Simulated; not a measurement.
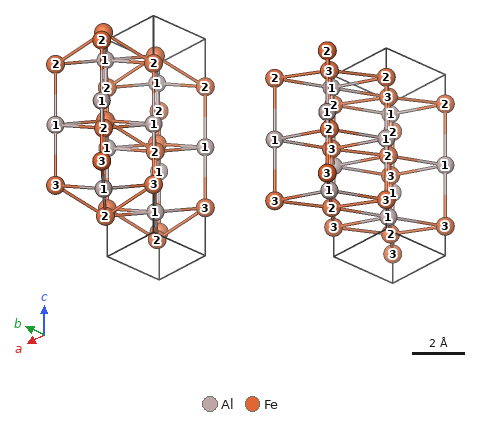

Two geometries of solid AlFe2 (a generated structure, set up in R-3m) (coarse preliminary run), drawn at one scale. One is the start of a relaxation, the other its converged end. The picture is a ball-and-stick view of the conventional cell (3 times the calculation's cell), repeated 1 × 2 × 1 with one cell outlined, seen from a free direction. Lengths and directions refer to the drawn axes.

These are results of an electronic-structure code, DFT PBE, scalar-relativistic, plane waves, PAW, not measurements. (plane-wave cutoff 420 eV; k-point mesh 6 × 6 × 6; occupations gaussian; smearing width 0.1 eV; collinear spin; cell and atoms relaxed; force threshold 0.04 eV/Å; at most 70 steps)

Q: Which one is relaxed?

A: The right one is the relaxed one. After 12 accepted moves (14 points after the start) the energy has fallen by 467 meV per atom. Largest force component: 1.4 eV/Å at the start, 0.0085 eV/Å at the end. The pressure goes from 27.73 to 0.05 GPa. The SCF was repeated twice at an unchanged geometry on a basis and grid sized afresh for the cell, which shifted the energy by 15.8 meV per atom at most. The largest moves relative to the cell, 0.44 Å, are those of Fe2 and Fe3. Fe3 goes along −c. Al stays in place. The volume changes by +8.4 %, with a = b 3.837 → 4.371 Å (+13.9 %), c 8.836 → 7.382 Å (−16.4 %). Near-neighbour distances that change, for instance: Fe2–Fe3 3.901 → 2.390 Å, Al1–Fe2 2.266 → 2.524 Å, Fe2–Fe3 (another image) 2.413 → 2.525 Å, Al1–Fe2 (another image) 2.467 → 2.496 Å. New bonds form, among them: Fe2–Fe3 (3.90 → 2.39 Å). The space group stays R-3m (No. 166).

Cost: the PBE cell relaxation behind this (3 atoms in its input) took 34 s on one thread of Intel Xeon Platinum 8581C (Emerald Rapids), with a peak memory of 0.41 GiB. Command: `dft run input.yaml --threads 1 --pin off --max-ram 2560MiB --backend cpu --events-out ev --progress --plain --runs-dir out`. The host was shared, and the program was a development build.
